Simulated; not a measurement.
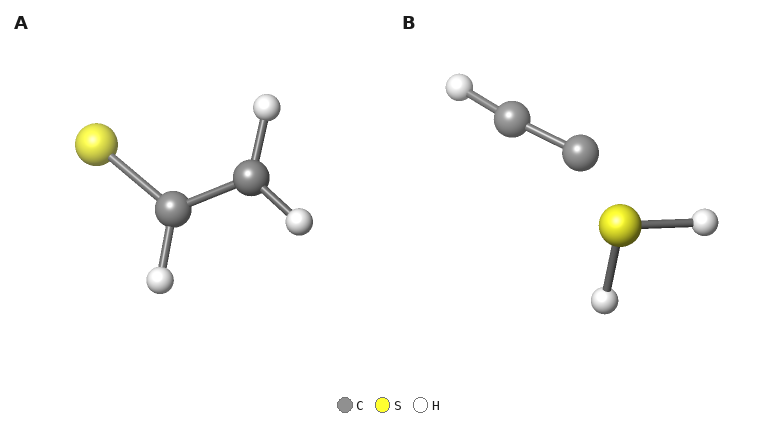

2 stationary structures of one formula. State: neutral, doublet. Geometries: PBE-D4/def2-SVP. Electronic energies: PBE-D4/def2-SVP, without zero-point energy. No frequency run is at hand to confirm each as a minimum.

**Rank them by energy, lowest first.**

A is lowest (Cs); B lies 81.9 kcal/mol above it (C1).

Of two timed runs behind this (inputs of 6 atoms), the shorter needed 8 s of wall time and the longer 26 s, on 2 threads of Intel Xeon 6975P-C. The hosts were shared, so the times are rough. The program was a development build.
